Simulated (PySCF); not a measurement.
```
atom    x (Å)    y (Å)    z (Å)
   C   2.6011   1.7742   0.9894
   C   2.2856   0.7976   0.1535
  Si   1.4786  -0.8305   0.6465
   C  -0.1711  -1.1374  -0.2699
   C  -0.7447  -2.4893   0.1542
   C  -1.2300  -0.0310  -0.1501
   C  -1.4564   0.4385   1.2835
   C  -0.8682   1.1699  -1.0306
   N  -0.7111   0.7637  -2.4196
   H   2.3892   1.7042   2.0446
   H   3.0832   2.6867   0.6699
   H   2.5277   0.9238  -0.8955
   H   2.3990  -1.9146   0.2618
   H   1.3027  -0.8686   2.1055
   H   0.0600  -1.2046  -1.3388
   H  -1.6481  -2.7231  -0.4086
   H  -0.0218  -3.2822  -0.0224
   H  -0.9951  -2.4988   1.2127
   H  -2.1774  -0.4404  -0.5298
   H  -2.3166   1.1043   1.3355
   H  -0.5849   0.9780   1.6476
   H  -1.6416  -0.4060   1.9413
   H  -1.6393   1.9493  -0.8973
   H   0.0860   1.5871  -0.6989
   H  -1.5935   0.4159  -2.7826
   H  -0.4343   1.5557  -2.9888
```

Geometry: GFN2-xTB.

Level of theory: PBE0/pcSseg-1, SCF density, gas phase, non-relativistic in PySCF.

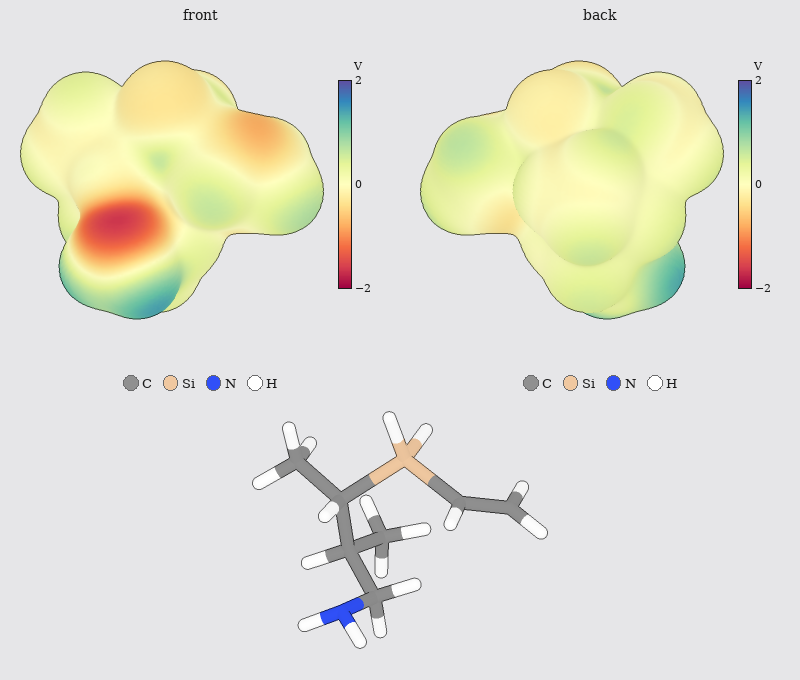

C7H17NSi. The molecular electrostatic potential painted on the density surface at 0.002 e/bohr³, seen from the front and from behind; red is negative and blue positive. The bare structure is drawn below in the same view.

**Where is the surface potential most negative and most positive?**

The most negative region (about −1.5 V) lies over N9, the most positive (about +1.3 V) over H25 and H26. N9 is a likely acceptor of a hydrogen bond.

**How polar is the molecule by this calculation?**

Its dipole moment is 2.07 D.

Timing: the PBE0/pcSseg-1 NMR shielding run behind this (26 atoms in its input) took 2 min (wall time) on one thread of Arm Neoverse N1, with a peak memory of 1.1 GiB. The host was shared with other jobs.
